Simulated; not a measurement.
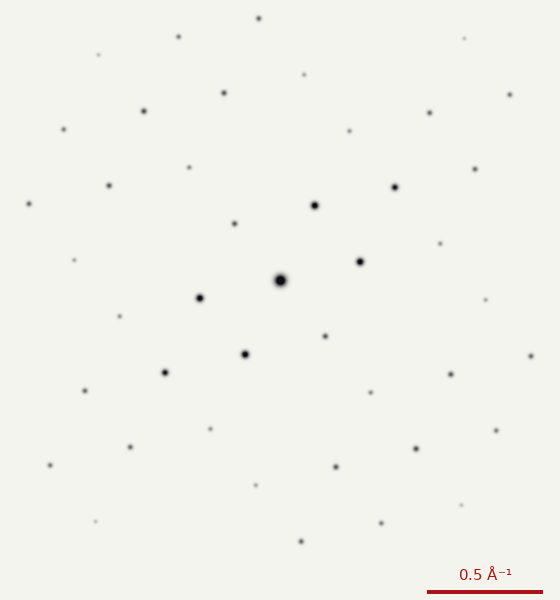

The pattern is a kinematic simulation for 100 kV electrons (no multiple scattering; isotropic B = 0.5 Å²).

Phase: La, space group P6_3/mmc (No. 194), a = 3.66 Å, c = 11.72 Å (hexagonal axes). Structure: the geometry relaxed with the program, DFT PBEsol, scalar-relativistic, plane waves, PAW.

Question: Which low-index zone axis gives this pattern?

Answer: The spots form a centred rectangular net whose two shortest vectors correspond to d = 3.17 Å and 2.79 Å, 63.9° apart. They index as 0 1 0 and 1 0 -2, so the zone axis is ±[201] (or an equivalent direction of <201>).

Question: Which reflections of this zone are missing, and why?

Answer: Reflections such as 1 -2 -2, 1 1 -2, 3 -3 -6 are allowed by the space group alone, but for these atoms absent or too weak to see.

The PBEsol cell relaxation behind this (4 atoms in its input) took 24 s of wall time on 4 threads (processor not recorded). The program was a development build.
